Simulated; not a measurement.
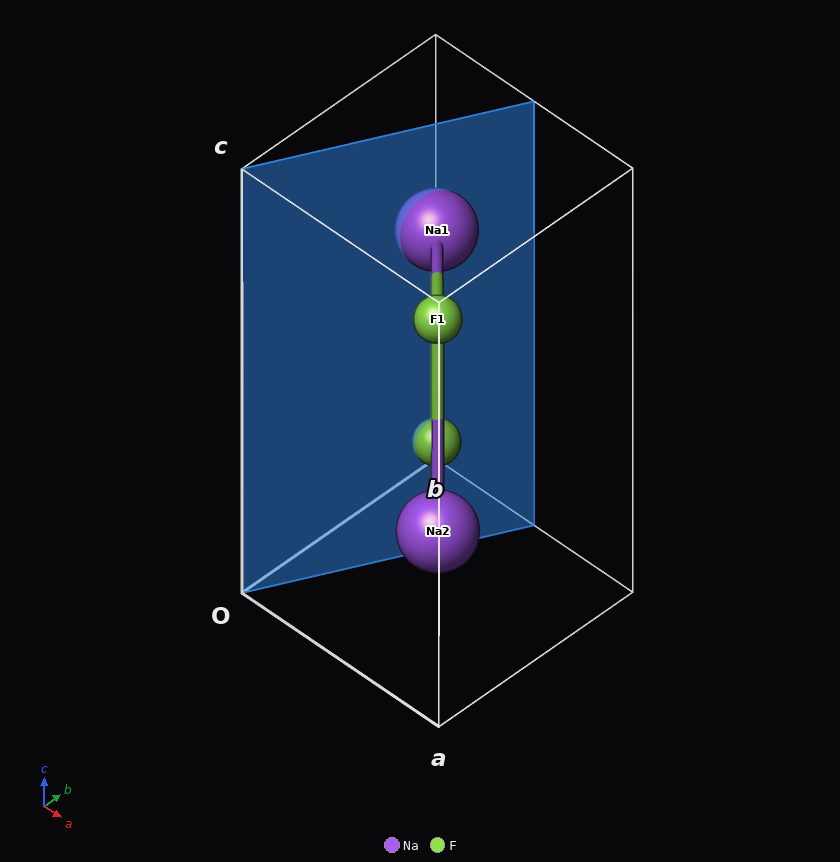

Crystal: NaF, coordinates from a relaxation with the program, DFT PBE, scalar-relativistic, plane waves, PAW; the starting structure was generated, so it need not be a known form of this composition. The shaded plane is a symmetry element of the crystal. Symmetry computed with spglib at a tolerance of 0.002 Å; standard conventional cell.

a = 3.942 Å, b = 3.942 Å, c = 4.656 Å, α = 90.00°, β = 90.00°, γ = 120.00°.

| atom | x | y | z |
| --- | --- | --- | --- |
| Na1 | 0.3333 | 0.6667 | 0.7500 |
| Na2 | 0.6667 | 0.3333 | 0.2500 |
| F1 | 0.6667 | 0.3333 | 0.7500 |
| F2 | 0.3333 | 0.6667 | 0.2500 |

> Is it a mirror or a glide plane, and what is the operation?

It is a mirror plane, parallel to (2 −1 0), through (0.300, 0.600, 1/2): x, y, z → −x+y, y, z.

> Onto which atom does it carry each atom (up to whole multiples of a, b and c)?

Na1 → Na1, Na2 → Na2, F1 → F1, F2 → F2.

Cost: the PBE cell relaxation behind this (4 atoms in its input) needed 6.9 s on one thread of Intel Xeon 6975P-C (Granite Rapids), with a peak memory of 0.4 GiB. The host was shared, and the program was a development build.
